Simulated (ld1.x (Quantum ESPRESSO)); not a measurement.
# Pseudopotential generation for Ti: PAW, PBE, part 2 of 2

Do these settings give a usable potential? It is generated, then checked for transferability, scattering, ghosts and hardness.

ld1.x (Quantum ESPRESSO) 7.5; PBE, scalar-relativistic. Earlier steps stand in the parts before.

## Step 3: Testing the new file in other configurations

Input file Ti.test.in:

```
 &input
   title='Ti', zed=22., rel=1, dft='PBE', iswitch=2,
   config='[Ar] 3d2 4s0 4p0'
 /
 &test
   file_pseudo='Ti.UPF', nconf=8,
   configts(1)='3s2 3p6 3d2 4s0 4p0',
   configts(2)='3s2 3p6 3d2 4s2 4p0',
   configts(3)='3s2 3p6 3d2 4s1 4p0',
   configts(4)='3s2 3p6 3d1 4s0 4p0',
   configts(5)='3s2 3p6 3d2 4s0 4p1',
   configts(6)='3s2 3p6 3d3 4s0 4p0',
   configts(7)='3s2 3p6 3d2.5 4s1.5 4p0',
   configts(8)='3s2 3p6 3d3 4s1 4p0'
 /
```

On the command line:

```console
$ ld1.x < Ti.test.in > Ti.test.out
```

Ti.test.out, the pseudopotential blocks, each with the warnings that came before it:

```text
     ---------------------- Testing the pseudopotential ----------------------

     Ti
     scalar relativistic calculation

     atomic number is 22.00   valence charge is 12.00
     dft =SLA  PW   PBX  PBC   lsd =0 sic =0 latt =0  beta=0.20 tr2=1.0E-14
     mesh =1177 r(mesh) = 100.37945 xmin = -7.00 dx = 0.01250

     n l     nl             e AE (Ry)        e PS (Ry)    De AE-PS (Ry)
     1 0     3S   1( 2.00)       -5.77330       -5.77330       -0.00000
     2 1     3P   1( 6.00)       -4.02515       -4.02515       -0.00000
     3 2     3D   1( 2.00)       -1.44648       -1.44648        0.00000
     2 0     4S   1( 0.00)       -1.24186       -1.24186       -0.00000
     3 1     4P   1( 0.00)       -0.91224       -0.91224       -0.00000

     eps = 6.1E-16  iter =  6

     Etot =   -1705.593615 Ry,    -852.796807 Ha,  -23205.783316 eV
     Etotps =  -181.673683 Ry,     -90.836841 Ha,   -2471.796379 eV

     Ekin =     135.275214 Ry,      67.637607 Ha,    1840.513043 eV
     Encl =    -314.069911 Ry,    -157.034955 Ha,   -4273.138828 eV
     Ehrt =      80.307560 Ry,      40.153780 Ha,    1092.640016 eV
     Ecxc =     -83.186545 Ry,     -41.593273 Ha,   -1131.810610 eV
     (Ecc =     -24.069482 Ry,     -12.034741 Ha,    -327.481984 eV)

     ---------------------- End of pseudopotential test ----------------------

     ---------------------- Testing the pseudopotential ----------------------

     Ti
     [...]
     n l     nl             e AE (Ry)        e PS (Ry)    De AE-PS (Ry)
     1 0     3S   1( 2.00)       -4.60347       -4.62609        0.02262  !
     2 1     3P   1( 6.00)       -2.85621       -2.83136       -0.02486  !
     3 2     3D   1( 2.00)       -0.31302       -0.29790       -0.01512  !
     2 0     4S   1( 2.00)       -0.32830       -0.33057        0.00227
     3 1     4P   1( 0.00)       -0.10777       -0.10666       -0.00111

     eps = 4.0E-15  iter = 26

     Etot =   -1707.131133 Ry,    -853.565567 Ha,  -23226.702321 eV
     Etotps =  -183.214347 Ry,     -91.607173 Ha,   -2492.758178 eV
     dEtot_ae =      -1.537519 Ry
     dEtot_ps =      -1.540664 Ry,   Delta E=       0.003145 Ry

     [...]
     ---------------------- End of pseudopotential test ----------------------

     ---------------------- Testing the pseudopotential ----------------------

     Ti
     [...]
     n l     nl             e AE (Ry)        e PS (Ry)    De AE-PS (Ry)
     1 0     3S   1( 2.00)       -5.13888       -5.14989        0.01101  !
     2 1     3P   1( 6.00)       -3.39209       -3.37931       -0.01278  !
     3 2     3D   1( 2.00)       -0.83550       -0.82757       -0.00793  !
     2 0     4S   1( 1.00)       -0.76075       -0.76248        0.00173
     3 1     4P   1( 0.00)       -0.48549       -0.48505       -0.00044

     eps = 5.2E-15  iter = 18

     Etot =   -1706.591160 Ry,    -853.295580 Ha,  -23219.355615 eV
     Etotps =  -182.672238 Ry,     -91.336119 Ha,   -2485.382413 eV
     dEtot_ae =      -0.997546 Ry
     dEtot_ps =      -0.998555 Ry,   Delta E=       0.001009 Ry

     [...]
     ---------------------- End of pseudopotential test ----------------------

     Warning: n=2, l=1 expected 0 nodes, found 1
     Warning: n=3, l=1 expected 1 nodes, found 0
     ---------------------- Testing the pseudopotential ----------------------

     Ti
     [...]
     n l     nl             e AE (Ry)        e PS (Ry)    De AE-PS (Ry)
     1 0     3S   1( 2.00)       -6.98557       -7.06089        0.07531  !
     2 1     3P   1( 6.00)       -5.21266       -5.11724       -0.09542  !
     3 2     3D   1( 1.00)       -2.54976       -2.49913       -0.05063  !
     2 0     4S   1( 0.00)       -1.94362       -1.97238        0.02876  !
     3 1     4P   1( 0.00)       -1.53584       -1.53584        0.00000

     eps = 6.8E-15  iter = 23

     Etot =   -1703.612957 Ry,    -851.806479 Ha,  -23178.835094 eV
     Etotps =  -179.715413 Ry,     -89.857707 Ha,   -2445.152763 eV
     dEtot_ae =       1.980658 Ry
     dEtot_ps =       1.958270 Ry,   Delta E=       0.022388 Ry

     [...]
     ---------------------- End of pseudopotential test ----------------------

     ---------------------- Testing the pseudopotential ----------------------

     Ti
     [...]
     n l     nl             e AE (Ry)        e PS (Ry)    De AE-PS (Ry)
     1 0     3S   1( 2.00)       -5.22927       -5.22898       -0.00029
     2 1     3P   1( 6.00)       -3.48181       -3.48185        0.00004
     3 2     3D   1( 2.00)       -0.91683       -0.91685        0.00002
     2 0     4S   1( 0.00)       -0.81019       -0.81007       -0.00012
     3 1     4P   1( 1.00)       -0.53050       -0.53036       -0.00013

     eps = 6.1E-15  iter = 20

     Etot =   -1706.313609 Ry,    -853.156804 Ha,  -23215.579331 eV
     Etotps =  -182.393672 Ry,     -91.196836 Ha,   -2481.592334 eV
     dEtot_ae =      -0.719994 Ry
     dEtot_ps =      -0.719989 Ry,   Delta E=      -0.000004 Ry

     [...]
     ---------------------- End of pseudopotential test ----------------------

     ---------------------- Testing the pseudopotential ----------------------

     Ti
     [...]
     n l     nl             e AE (Ry)        e PS (Ry)    De AE-PS (Ry)
     1 0     3S   1( 2.00)       -4.81513       -4.78074       -0.03440  !
     2 1     3P   1( 6.00)       -3.08246       -3.10559        0.02312  !
     3 2     3D   1( 3.00)       -0.58982       -0.60246        0.01264  !
     2 0     4S   1( 0.00)       -0.66089       -0.65511       -0.00577  !
     3 1     4P   1( 0.00)       -0.41316       -0.41053       -0.00263

     eps = 7.7E-16  iter = 24

     Etot =   -1706.587642 Ry,    -853.293821 Ha,  -23219.307744 eV
     Etotps =  -182.677256 Ry,     -91.338628 Ha,   -2485.450690 eV
     dEtot_ae =      -0.994027 Ry
     dEtot_ps =      -1.003573 Ry,   Delta E=       0.009546 Ry

     [...]
     ---------------------- End of pseudopotential test ----------------------

     ---------------------- Testing the pseudopotential ----------------------

     Ti
     [...]
     n l     nl             e AE (Ry)        e PS (Ry)    De AE-PS (Ry)
     1 0     3S   1( 2.00)       -4.46411       -4.45812       -0.00599  !
     2 1     3P   1( 6.00)       -2.72338       -2.72873        0.00535  !
     3 2     3D   1( 2.50)       -0.21215       -0.21525        0.00310
     2 0     4S   1( 1.50)       -0.29708       -0.29639       -0.00069
     3 1     4P   1( 0.00)       -0.09238       -0.09205       -0.00033

     eps = 8.7E-15  iter = 30

     Etot =   -1707.105206 Ry,    -853.552603 Ha,  -23226.349556 eV
     Etotps =  -183.185908 Ry,     -91.592954 Ha,   -2492.371245 eV
     dEtot_ae =      -1.511591 Ry
     dEtot_ps =      -1.512225 Ry,   Delta E=       0.000634 Ry

     [...]
     ---------------------- End of pseudopotential test ----------------------

     ---------------------- Testing the pseudopotential ----------------------

     Ti
     [...]
     n l     nl             e AE (Ry)        e PS (Ry)    De AE-PS (Ry)
     1 0     3S   1( 2.00)       -4.36009       -4.33182       -0.02827  !
     2 1     3P   1( 6.00)       -2.62424       -2.63815        0.01391  !
     3 2     3D   1( 3.00)       -0.14076       -0.14720        0.00644  !
     2 0     4S   1( 1.00)       -0.27407       -0.26990       -0.00417
     3 1     4P   1( 0.00)       -0.08211       -0.08051       -0.00160

     eps = 1.8E-15  iter = 28

     Etot =   -1707.049855 Ry,    -853.524927 Ha,  -23225.596471 eV
     Etotps =  -183.134479 Ry,     -91.567240 Ha,   -2491.671525 eV
     dEtot_ae =      -1.456240 Ry
     dEtot_ps =      -1.460796 Ry,   Delta E=       0.004556 Ry

     [...]
     ---------------------- End of pseudopotential test ----------------------
```

Excitation and ionisation energies from 3s2 3p6 3d2 4s0 4p0, with the error of the potential. A star marks tests that logged a warning. The frozen-core shift comes from a second all-electron run, not shown, with the core orbitals held at their reference shape; it is that run's ΔE less the relaxed one.

```tsv
valence configuration	charge	ΔE all-electron (eV)	error AE − PS (meV)	frozen-core shift (meV)
3s2 3p6 3d2 4s2 4p0	0	-20.919	+43	-1.0
3s2 3p6 3d2 4s1 4p0	+1	-13.572	+14	-0.6
3s2 3p6 3d1 4s0 4p0 *	+3	26.948	+305	-2.2
3s2 3p6 3d2 4s0 4p1	+1	-9.796	-0.1	-0.4
3s2 3p6 3d3 4s0 4p0	+1	-13.524	+130	+1.7
3s2 3p6 3d2.5 4s1.5 4p0	0	-20.566	+8.6	0.0
3s2 3p6 3d3 4s1 4p0	0	-19.813	+62	+0.8
```

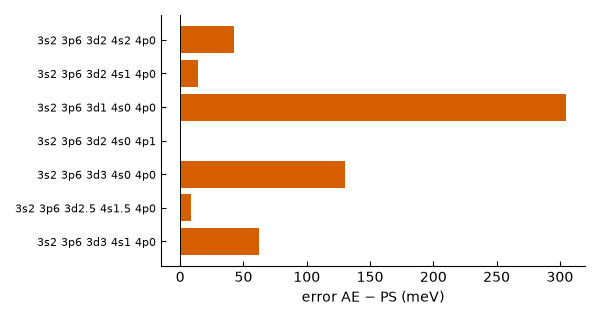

Error of the potential in each test configuration.

## Step 4: Scattering by logarithmic derivatives

Taken from the files of the generation run. The phase is arctan(r·u′/u) with u = r·R, unwrapped, with energies in Ry. A pole is an energy at which the radial function vanishes at the test radius. The pseudo phase is shifted by a multiple of π to meet the all-electron one at the reference energy. Levels narrower than the energy grid can be missing from the poles. The last column is the largest difference on the grid between −1 and +1 Ry.

```tsv
channel	radius (bohr)	reference (Ry)	poles AE	poles PS	window around the reference with phases within 0.05 rad (Ry)	largest difference near zero (rad)
s	2.44	-1.24	-5.72, 2.05	-5.72, 2.02	the whole range	0.001
p	2.44	-0.91	-3.92, 3.03	-3.92, 2.61	below 2.6	0.036
d	2.44	-1.45	-1.10, 4.39	-1.10, 4.35	the whole range	0.001
```

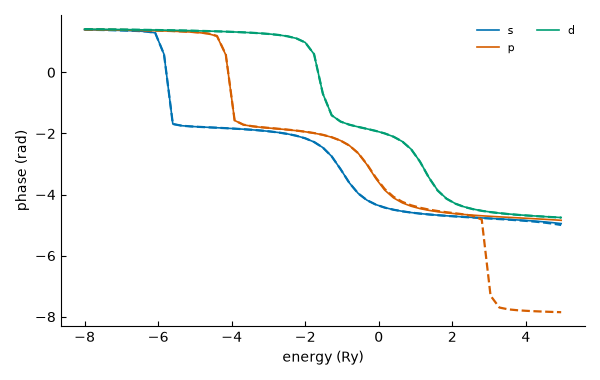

All-electron (solid) and pseudo (dashed) phases against energy.

## Step 5: Cutoff and ghost test in a Bessel basis

A separate test, outside the generator: the pseudo-atom's Hamiltonian at the reference potential is diagonalised in spherical Bessel functions j_l(qr) that vanish at 20 bohr, with q² up to the cutoff.

All-electron valence levels (Ry): 3s -5.7733, 4s -1.2419, 3p -4.0252, 4p -0.9122, 3d -1.4465. The lowest levels of each channel (Ry) by cutoff; the last column sums, over occupied levels, occupation times the distance from the level at 400 Ry. A positive value at high cutoff is not a bound level.

```csv
cutoff (Ry),s #1,s #2,p #1,p #2,d #1,f #1,Σ f·Δε (mRy)
8,-5.5220,-1.1638,-3.8851,-0.9053,-1.2560,-0.2845,1723.7
10,-5.6363,-1.1883,-3.9785,-0.9106,-1.3451,-0.2846,756.6
12,-5.7028,-1.2047,-4.0120,-0.9119,-1.3969,-0.2847,318.9
18,-5.7643,-1.2271,-4.0245,-0.9122,-1.4410,-0.2847,32.6
21,-5.7703,-1.2322,-4.0246,-0.9122,-1.4447,-0.2847,12.8
25,-5.7724,-1.2359,-4.0250,-0.9122,-1.4460,-0.2848,3.9
30,-5.7730,-1.2394,-4.0251,-0.9122,-1.4462,-0.2848,1.6
40,-5.7731,-1.2417,-4.0251,-0.9123,-1.4464,-0.2848,0.7
45,-5.7732,-1.2418,-4.0251,-0.9123,-1.4465,-0.2848,0.4
50,-5.7733,-1.2418,-4.0252,-0.9123,-1.4465,-0.2848,0.2
400,-5.7733,-1.2419,-4.0252,-0.9123,-1.4465,-0.2848,0.0
```

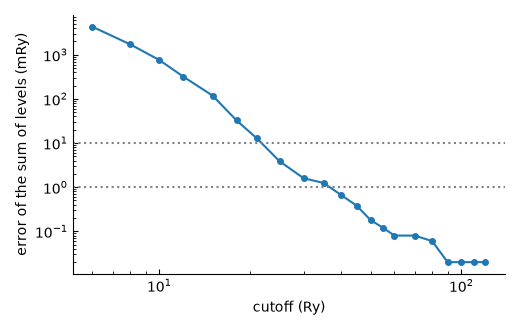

Occupation-weighted error of the valence levels against the cutoff; the dotted lines mark 10 and 1 mRy.

The sum stays within 10 mRy from 25 Ry and within 1 mRy from 40 Ry. The sum leaves out empty levels, which can need more. Ghost test: no level below the all-electron spectrum of its channel (s, p, d, f tested).

## Step 6: Results

This closing draws on all 2 parts.

```
                                                quantity                                                           value
               cutoffs for 10 and 1 mRy, occupied levels                                                 25 Ry and 40 Ry
                                            bound ghosts                                                      none found
                            largest test error (AE − PS)  +305 meV, for 3s2 3p6 3d1 4s0 4p0 (this test logged a warning)
largest phase difference near zero energy, channels read                                                       0.036 rad
         lowest eigenvalue of the overlap (Bessel basis)                                                       0.242 (d)
```

**Reading.** By total energies transferability is poor: the largest error is 305 meV on 26.9 eV, for 3s2 3p6 3d1 4s0 4p0. Freezing the core alone would shift it much less, so the error comes from the pseudisation. It counts as soft on the atom at that tolerance, with 25 Ry needed at the looser tolerance. No bound ghost shows below the valence levels. Of the channels read, p scatters worst near zero energy, by up to 0.04 rad.

Run time: the calculation behind this needed 7.3 s on one thread of Intel Xeon Platinum 8488C. The machine was shared, so the time is rough.
